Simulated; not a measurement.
# Thickness series of a TaC/MoSe2/HfN junction, part 4 of 6

How fast does the current through TaC/MoSe2/HfN fall with each added layer? The lower electrode is TaC rock salt(111), the upper one HfN rock salt(111); the barrier is MoSe2 2H layers (two layers in the relaxed core). In the first transport cell, after relaxation, the nearest pair of electrode and barrier is C–Se at 3.30 Å, at a slant, too long for a bond, at the lower face and Hf–Se at 2.66 Å, along the normal, at the upper one. A gap without bonds adds to the barrier. All share a net of side 3.3 Å, which strains the lower electrode by +4.2 %, the upper one by +3.0 % and the barrier by +0.0 %, against typed lattice constants near PBE's. The first steps treat the bulk electrodes alone.

PBE+D3(BJ) DFT, plane waves, PAW files (the session's first sound run).

So far. Step 4 (Relaxation): The largest force component on a free atom ends at 0.022 eV/Å. At one or more of this run's solves the program warned of density in the dipole ramp over its bound, where dipole, forces and levels can be off.

## 5. T(E) of the junction

This step: PBE DFT, plane waves, PAW files; ballistic transmission by layer matching between semi-infinite leads.

System of this step: TaC/MoSe2/HfN. The cell holds 36 atoms: 8 C, 7 Ta, 4 Se, 2 Mo, 8 Hf and 7 N. Cell: a = 3.300 Å, b = 3.300 Å, c = 63.512 Å, α = 90.0°, β = 90.0°, γ = 120.0°. Regions: left electrode, 15 atoms (8 C and 7 Ta); barrier, 6 atoms (4 Se and 2 Mo); right electrode, 15 atoms (8 Hf and 7 N). Vacuum lies along c.

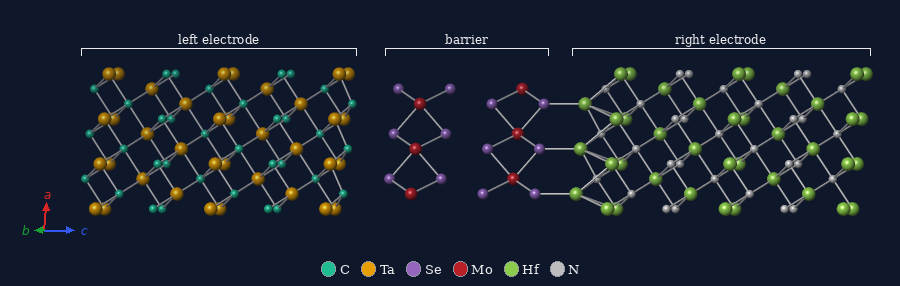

The cell of this step (carbon teal, tantalum orange, selenium purple, molybdenum red, hafnium green, nitrogen light grey). Bonds to atoms that aren't drawn are left out. 3×1×1 cells are drawn. Some periodic images of atoms are drawn too.

The relaxed core is set between ideal electrode layers (this cell holds 6 atomic planes between the electrodes; where that differs from the relaxed slab, whole periods were copied in or cut out without a new relaxation), which the solver continues as semi-infinite leads. A wide energy window on a coarse mesh (12×12) shows where the Fermi level lies against the barrier's bands; the projected density of states shows how far the metals' states reach in.

File input.yaml:

```yaml
crystal:
  lattice:
    - [3.3, 0.0, 0.0]
    - [-1.65, 2.8578838325, 0.0]
    - [0.0, 0.0, 63.5120151378]
  atoms:
    - { symbol: C, position: [0.66666667, 0.33333333, 0.1102153661] }
    - { symbol: Ta, position: [0.0, 0.0, 0.1297162424] }
    - { symbol: C, position: [0.33333333, 0.66666667, 0.1492171186] }
    - { symbol: Ta, position: [0.66666667, 0.33333333, 0.1687179949] }
    - { symbol: C, position: [0.0, 0.0, 0.1882188712] }
    - { symbol: Ta, position: [0.33333333, 0.66666667, 0.2077197474] }
    - { symbol: C, position: [0.66666667, 0.33333333, 0.2272206237] }
    - { symbol: Ta, position: [0.0, 0.0, 0.2467215] }
    - { symbol: C, position: [0.33333333, 0.66666667, 0.2662223762] }
    - { symbol: Ta, position: [0.66666667, 0.33333333, 0.2857232525] }
    - { symbol: C, position: [0.0, 0.0, 0.3052241288] }
    - { symbol: Ta, position: [0.33333333, 0.66666667, 0.324725005] }
    - { symbol: C, position: [0.66666667, 0.33333333, 0.3442258813] }
    - { symbol: Ta, position: [0.0, 0.0, 0.3637267576] }
    - { symbol: C, position: [0.33333333, 0.66666667, 0.3769192089] }
    - { symbol: Se, position: [0.66666667, 0.33333333, 0.4194115864] }
    - { symbol: Mo, position: [0.33333333, 0.66666667, 0.4457608811] }
    - { symbol: Se, position: [0.66666667, 0.33333333, 0.4718950928] }
    - { symbol: Se, position: [0.33333333, 0.66666667, 0.5188662586] }
    - { symbol: Mo, position: [0.66666667, 0.33333333, 0.545146814] }
    - { symbol: Se, position: [0.33333333, 0.66666667, 0.5717009592] }
    - { symbol: Hf, position: [0.33333333, 0.66666667, 0.6135614221] }
    - { symbol: "N", position: [0.66666667, 0.33333333, 0.6298408494] }
    - { symbol: Hf, position: [0.0, 0.0, 0.6498365252] }
    - { symbol: "N", position: [0.33333333, 0.66666667, 0.6698322009] }
    - { symbol: Hf, position: [0.66666667, 0.33333333, 0.6898278766] }
    - { symbol: "N", position: [0.0, 0.0, 0.7098235523] }
    - { symbol: Hf, position: [0.33333333, 0.66666667, 0.7298192281] }
    - { symbol: "N", position: [0.66666667, 0.33333333, 0.7498149038] }
    - { symbol: Hf, position: [0.0, 0.0, 0.7698105795] }
    - { symbol: "N", position: [0.33333333, 0.66666667, 0.7898062553] }
    - { symbol: Hf, position: [0.66666667, 0.33333333, 0.809801931] }
    - { symbol: "N", position: [0.0, 0.0, 0.8297976067] }
    - { symbol: Hf, position: [0.33333333, 0.66666667, 0.8497932824] }
    - { symbol: "N", position: [0.66666667, 0.33333333, 0.8697889582] }
    - { symbol: Hf, position: [0.0, 0.0, 0.8897846339] }
kpoints:
  mp_grid: { grid: [12, 12, 1] }
scf:
  occupations: { method: fermi_dirac, width: 0.1 }
  max_iter: 150
hamiltonian:
  xc: pbe
output:
  transmission:
    kmesh: [12, 12]
    e_range: [-2.5, 2.5]
    de: 0.1
    leads: [[6, 8], [28, 30]]
  dos: { projected: true, e_range: [-6, 5], de: 0.05 }
  write_potential: true
  write_density: true
  volumetric_format: npy
  elf: true
```

The run is started by

```console
dft run input.yaml --threads 4 --pin off --max-ram 12288MiB --backend cpu --events-out ev --progress --plain --runs-dir out
```

Numbers of over 12 decimals in the logs are rounded to 6 here.

Output:

```text
[...]
Crystal: 36 atoms, lattice volume = 598.983 Å³
Basis set: ecut = 420 eV, 11901 PW (Γ)
Bands: 275, of which v1, the nominal top of the filled ones, is band 229 counted from 1 (228 counted from 0)
Symmetry: 6 space group operations
[...]
k-points: 19 of 144 (time reversal used)
[...]
SCF iter   1: F=—  HF=-231808.089846 eV  |F-HF|=—  |Δ(HF+E_count)|=         —  Δρ=1.59e-2  dr2=3.49e2  ethr=1.77e-3  ⟨swp⟩=7.1  Hψ=21709  notcnv=0  defer=64
[...]
SCF iter  12: F=-231806.919610 eV  HF=-231806.919610 eV  |F-HF|=1.53e-8  |Δ(HF+E_count)|=   1.11e-8  Δρ=9.38e-7  dr2=1.87e-8  ethr=2.18e-11  ⟨swp⟩=14.5  Hψ=20707  notcnv=0
SCF 1 converged in 12 iterations: F = -231806.919610 eV  dr2 = 1.87e-8
[...]
transmission: 117 of 1159 steps passed
transmission: 235 of 1159 steps passed
[...]
transmission: 1159 of 1159 steps passed
WARN: The output density's exchange-correlation potential varies sharply where the density is thin. Do not read a vacuum level from v_tot or v_xc, or from such a field of the output density. On a cell that repeats whose density bears no net charge and no dipole along the vacuum's axis use v_es (v_loc + v_h of the components); under efield.dipole_correction with no amplitude use v_es + v_field, which holds any externa [...]
SCF converged after 12 iterations
Free energy (F): -231806.919610 eV
[...]
Internal energy: -231806.463855 eV  (E = F + TS)
E sigma→0 (E₀):  -231806.691732 eV
Entropy (-TS):   -0.455754 eV (-12.660 meV/atom)
Fermi energy:    13.768260 eV
[...]
--- Band table (eV; the first three rows and the last of 19) ---
  k-point 0: bands = [... 225 lower, 13.5366, 13.5366, 13.7306, 13.7467, 13.7467, 13.8550, 13.9007, 13.9476, ... 42 higher]
  k-point 1: bands = [... 225 lower, 13.4283, 13.5865, 13.6078, 13.7236, 13.7568, 13.8864, 13.9662, 14.0152, ... 42 higher]
  k-point 2: bands = [... 225 lower, 13.3077, 13.3163, 13.4888, 13.5711, 13.9348, 13.9430, 13.9489, 14.0805, ... 42 higher]
  k-point 18: bands = [... 225 lower, 13.8194, 14.0777, 14.1794, 14.1942, 14.2107, 14.2150, 14.3383, 14.4788, ... 42 higher]
--- Transmission ---
  basis      : 85 plane waves across, 61 finite elements along
  points     : 19, standing for a mesh of 12 x 12
  energies   : 51 from -2.500000 to 2.500000 eV about the Fermi level, 0.100000 eV apart; the leads are filled to 0.000000 eV, and channels, transmission and decay are at 0.000000 eV
  crystal 0  : Ta1C1, at the sites [6, 8], period 2.4771 Å, over 17.34 Å; its Hamiltonian steps by up to 87.0 meV: too much for a lead, lay more layers or, if its atoms are ordered, name the step of that order
    offset         : up to 0.0000 Å between an atom of the period and one for which it stands
    channels       : 1.416667e0 a spin
    conductance    : none, the energies end too early or step too widely for 300 K: set another output.transmission.e_range or a lower de, or, where they end at an eighth of basis.ecutwfc, a higher one
    slowest decay  : 0.1287 /Å at (0.3333, 0.3333)
  crystal 1  : Hf1N1, at the sites [28, 30], period 2.5399 Å, over 17.78 Å; its Hamiltonian steps by up to 37.0 meV: too much for a lead, lay more layers or, if its atoms are ordered, name the step of that order
[...]
channels       : 1.326389e0 a spin
[...]
slowest decay  : 0.2047 /Å at (0.3333, 0.3333)
  junction   : crystal 0 to crystal 1, 15.58 to 46.23 Å
    transmission   : 2.314322e-3 a spin
[...]
```

It took 5.6 min on 4 threads of Arm Neoverse V1, shared host; peak memory 5.6 GiB.

This step gave:

- free energy: -231806.9196 eV
- Fermi energy: 13.77 eV
- level to which the leads are filled: 0 eV from the Fermi level
- transmission at the Fermi level (a spin, zone mean): 0.002314
- channels of the lower lead: 1.417
- channels of the upper lead: 1.326
- potential step in the lower lead: 87 meV
- potential step in the upper lead: 37 meV

One spin. The transmission, zone mean by energy, zero at the Fermi level:

```tsv
energy (eV)	transmission, zone mean
-2.50	0.00146
-2.40	0.0793
-2.20	0.00103
-1.90	0.00392
-1.60	0.0104
-1.30	0.00117
-1.00	0.00475
-0.70	0.00950
-0.40	0.0102
-0.30	0.0315
-0.10	0.00394
0.00	0.00231
0.10	0.00172
0.40	0.00212
0.70	0.00203
1.00	0.00456
1.30	0.0235
1.50	0.118
1.60	0.0439
1.90	0.115
2.10	0.270
2.20	0.204
2.50	0.211
```

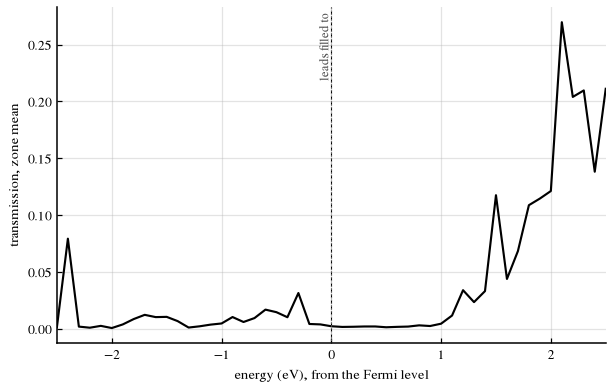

Transmission, zone mean against energy.

One spin. Table of open channels, zone mean by energy, zero at the Fermi level:

```tsv
energy (eV)	lower lead	upper lead
-2.500	0.75	0.271
-2.000	0.396	0.438
-1.500	0.715	0.729
-1.000	1.01	0.812
-0.500	1.25	1.12
0.000	1.42	1.33
0.500	1.54	1.54
1.000	1.81	1.83
1.500	1.93	1.71
2.000	2.58	1.98
2.500	2.62	2.69
```

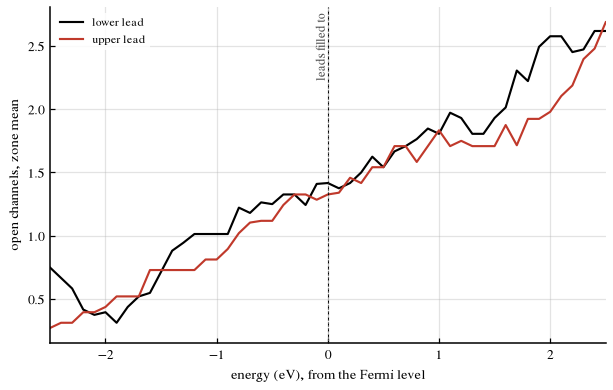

Open channels, zone mean, plotted against energy.

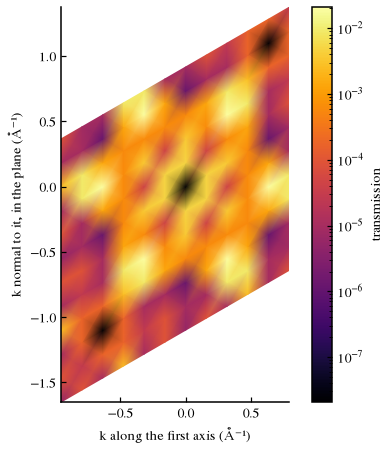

Transmission over k1 and k2. At 0.0000 eV from the Fermi level; zeros and values more than six decades under the largest are shown at that floor.

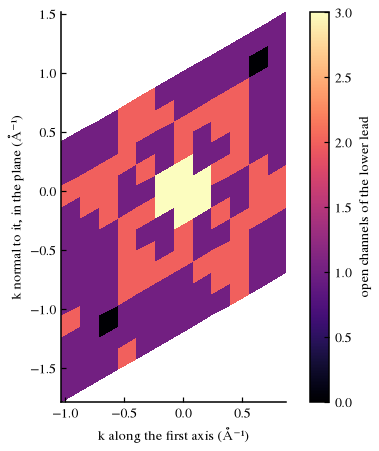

Open channels of the lower lead over k1 and k2. At 0.0000 eV from the Fermi level.

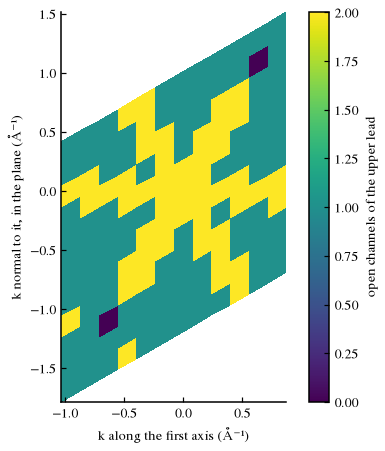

Open channels of the upper lead over k1 and k2. At 0.0000 eV from the Fermi level.

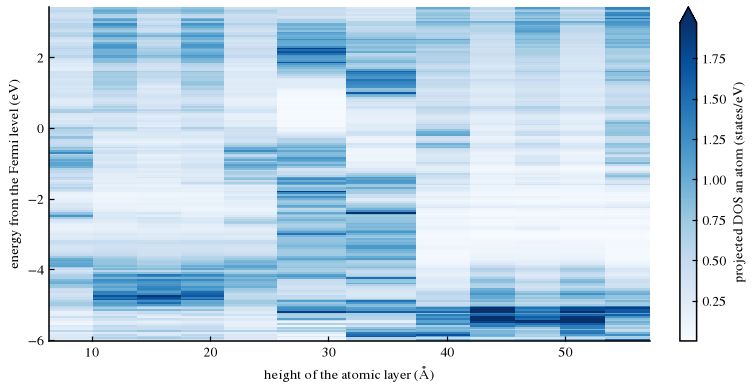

Projected DOS an atom over height of the atomic layer and energy from the Fermi level. Layers: C Ta C Ta C Ta C Ta C Ta C Ta C Ta C Se Mo Se Se Mo Se Hf N Hf N Hf N Hf N Hf N Hf N Hf N Hf; projections on atoms miss part of the total, and the computed bands can run out at the top of the range; a column is the mean of 3 neighbouring layers, the last of those left over.

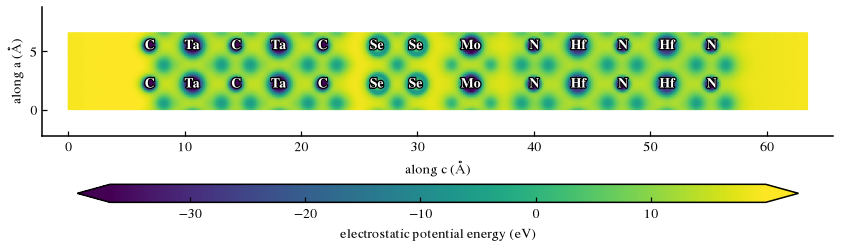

Electrostatic potential energy in the ca plane at fractional y = 0.333, with atoms of C and Ta and Se and Mo and N and Hf within 0.2 Å of it. With pseudopotentials it is smooth inside the atoms' cores, unlike the true potential.

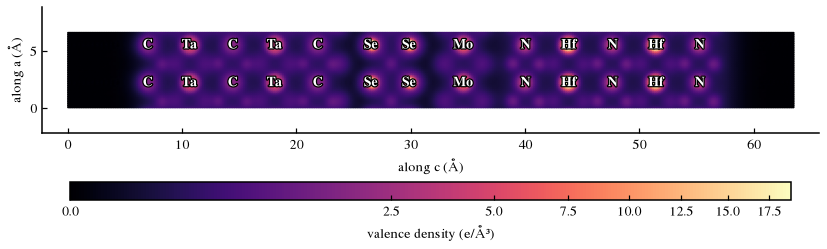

Valence density in the ca plane at fractional y = 0.333, with atoms of C and Ta and Se and Mo and N and Hf within 0.2 Å of it. It is the smooth field of the valence electrons, not physical close to the nuclei. The colour scale is stretched toward low values.

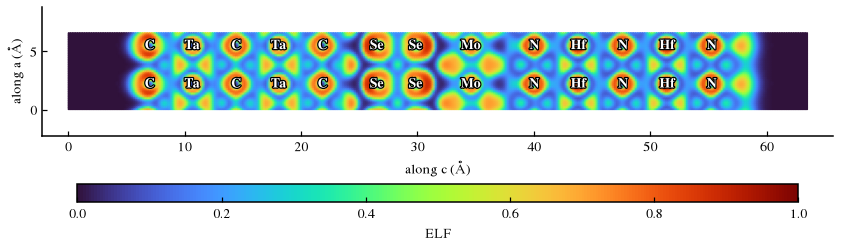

ELF in the ca plane at fractional y = 0.333, with atoms of C and Ta and Se and Mo and N and Hf within 0.2 Å of it. It is the smooth field of the valence electrons, not physical close to the nuclei.

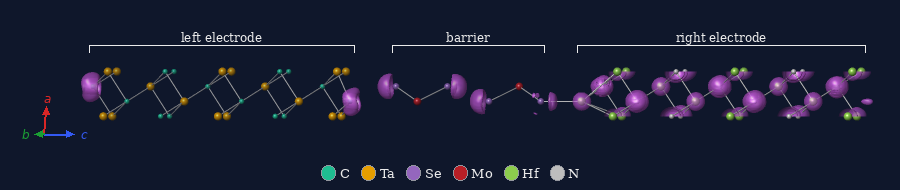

Surface of ELF = 0.8. Bonds to atoms that aren't drawn are left out.

At the Fermi level the transmission is 0.0023, as a zone mean for one spin on this coarse mesh. At the Fermi level the layers of this cell's barrier hold from 0.034 to 0.47 states an eV and atom. In the worse lead the potential repeats within 87 meV, which the program flags as too much for a lead, so G carries that doubt.

## 6. Conductance on a fine mesh, 36 atoms

The conductance needs T(E) within ten thermal energies of the Fermi level, on steps under 1.5 kT, and a finer mesh (30×30), since the current can rest on few wavevectors.

input.yaml, as its differences from that of step 5:

```diff
@@ -51,10 +51,5 @@
   transmission:
-    kmesh: [12, 12]
-    e_range: [-2.5, 2.5]
-    de: 0.1
+    kmesh: [30, 30]
+    e_range: [-0.26, 0.27]
+    de: 0.0375
     leads: [[6, 8], [28, 30]]
-  dos: { projected: true, e_range: [-6, 5], de: 0.05 }
-  write_potential: true
-  write_density: true
-  volumetric_format: npy
-  elf: true
```

Output:

```text
[...]
Crystal: 36 atoms, lattice volume = 598.983 Å³
Basis set: ecut = 420 eV, 11901 PW (Γ)
Bands: 275, of which v1, the nominal top of the filled ones, is band 229 counted from 1 (228 counted from 0)
Symmetry: 6 space group operations
[...]
k-points: 19 of 144 (time reversal used)
[...]
SCF iter   1: F=—  HF=-231808.089846 eV  |F-HF|=—  |Δ(HF+E_count)|=         —  Δρ=1.59e-2  dr2=3.49e2  ethr=1.77e-3  ⟨swp⟩=7.1  Hψ=21709  notcnv=0  defer=64
[...]
SCF iter  12: F=-231806.919610 eV  HF=-231806.919610 eV  |F-HF|=1.53e-8  |Δ(HF+E_count)|=   1.11e-8  Δρ=9.38e-7  dr2=1.87e-8  ethr=2.18e-11  ⟨swp⟩=14.5  Hψ=20707  notcnv=0
SCF 1 converged in 12 iterations: F = -231806.919610 eV  dr2 = 1.87e-8
[...]
transmission: 476 of 4732 steps passed
transmission: 952 of 4732 steps passed
[...]
transmission: 4732 of 4732 steps passed
SCF converged after 12 iterations
Free energy (F): -231806.919610 eV
[...]
Internal energy: -231806.463855 eV  (E = F + TS)
E sigma→0 (E₀):  -231806.691732 eV
Entropy (-TS):   -0.455754 eV (-12.660 meV/atom)
Fermi energy:    13.768260 eV
[...]
--- Band table (eV; the first three rows and the last of 19) ---
  k-point 0: bands = [... 225 lower, 13.5366, 13.5366, 13.7306, 13.7467, 13.7467, 13.8550, 13.9007, 13.9476, ... 42 higher]
  k-point 1: bands = [... 225 lower, 13.4283, 13.5865, 13.6078, 13.7236, 13.7568, 13.8864, 13.9662, 14.0152, ... 42 higher]
  k-point 2: bands = [... 225 lower, 13.3077, 13.3163, 13.4888, 13.5711, 13.9348, 13.9430, 13.9489, 14.0805, ... 42 higher]
  k-point 18: bands = [... 225 lower, 13.8194, 14.0777, 14.1794, 14.1942, 14.2107, 14.2150, 14.3383, 14.4788, ... 42 higher]
--- Transmission ---
  basis      : 85 plane waves across, 52 finite elements along
  points     : 91, standing for a mesh of 30 x 30
  filling    : by the input's occupations and mesh, since the crystals that have channels conduct as metals do. If one of these is a semiconductor, that mesh has misplaced its level
[...]
filled         : 3.0 meV under the level at which it is neutral
    channels       : 1.386667e0 a spin
    conductance    : 1.1380e15 S/m² at 300 K; may be off by some 0.0 % by where its bands' edges are placed, 3.9 % from the k-mesh, 0.1 % from the distance to neutral
    slowest decay  : 0.1275 /Å at (0.3333, 0.3333)
[...]
filled         : 10.8 meV under the level at which it is neutral
    channels       : 1.392222e0 a spin
[...]
slowest decay  : 0.2038 /Å at (0.3333, 0.3333)
  junction   : crystal 0 to crystal 1, 15.58 to 46.23 Å
    transmission   : 2.406234e-3 a spin
    conductance    : 2.0145e12 S/m² at 300 K (2.1032e12 on every other point, 2.0231e12 on every other energy)
    error estimate : 0.4 % from the energy spacing and 0.1 % from band edges of the leads and from resonances (wavevectors taken as independent; lower de), 9.4 % from the k-mesh, 84.3 % from the steps of its leads' Hamiltonians or their offsets (lay more layers), 2.5 % from the distance to neutral
    resistance     : 4.9552e-1 Ω µm² beyond half of each lead's own
```

Elapsed: 5.9 min, on 4 threads; peak memory 4.7 GiB.

This step gave:

| Quantity | Value |
| --- | --- |
| transmission at the Fermi level (a spin, zone mean) | 0.002406 |
| channels of the lower lead | 1.387 |
| channels of the upper lead | 1.392 |
| ballistic conductance of the lower lead | 1.14e15 S/m² |
| ballistic conductance of the upper lead | 1.13e15 S/m² |
| junction conductance | 2.01e12 S/m² |
| error estimates by source, in the log's order | 0.4, 0.1, 9.4, 84.3, 2.5 % |
| resistance-area product beyond the leads | 0.4955 Ω um² |

One spin. The transmission, zone mean by energy, zero at the Fermi level:

```tsv
energy (eV)	transmission, zone mean
-0.260	0.0135
-0.223	0.00813
-0.185	0.00540
-0.147	0.00410
-0.110	0.00324
-0.072	0.00296
-0.035	0.00264
0.003	0.00241
0.040	0.00214
0.077	0.00213
0.115	0.00201
0.152	0.00184
0.190	0.00184
0.228	0.00182
0.265	0.00175
```

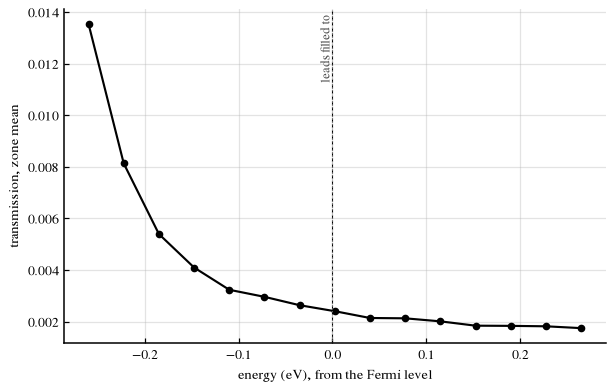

Transmission, zone mean, plotted against energy.

One spin. The open channels, zone mean by energy, zero at the Fermi level:

```tsv
energy (eV)	lower lead	upper lead
-0.260	1.29	1.26
-0.223	1.29	1.27
-0.185	1.35	1.31
-0.147	1.34	1.33
-0.110	1.36	1.35
-0.072	1.37	1.37
-0.035	1.38	1.38
0.003	1.39	1.39
0.040	1.4	1.39
0.077	1.42	1.39
0.115	1.42	1.41
0.152	1.46	1.43
0.190	1.47	1.43
0.228	1.47	1.45
0.265	1.51	1.45
```

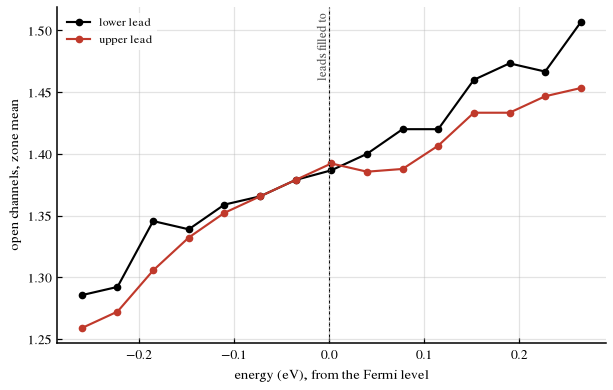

Open channels, zone mean against energy.

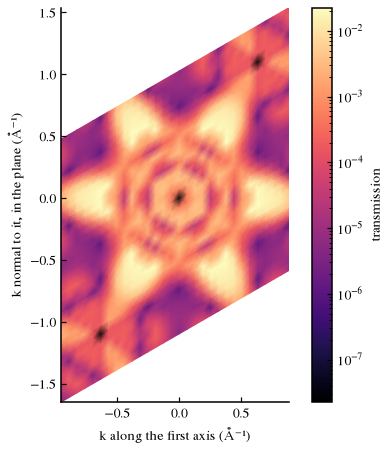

Transmission over k1 and k2. At 0.0025 eV from the Fermi level; zeros and values more than six decades under the largest are shown at that floor.

G = 2.0e12 S/m² (1/G = 0.496 Ω µm²). The largest error estimate is 84 %, from the leads' potential steps. In the worse lead the potential repeats within 87 meV, which the program flags as too much for a lead, so G carries that doubt. By hand, Landauer's formula with T at one energy: G = (e²/h) ΣT / A = 3.874e-5 S × 0.00481 / 9.431 Å² = 2.0e12 S/m², with T summed over both spins. The printed value averages T over the Fermi window and is 1.0 times this.

(Part 4 of 6 ends here.)

[Logs are printed without paths, hosts, clocks, repeated set-up lines and the standing remarks that a program may print on its own settings, such as how far it seeks lower states.]

[Hosts, paths, dates, database ids (printed as entryN), source tags and the programs' standing remarks are cut or masked in the printed files.]
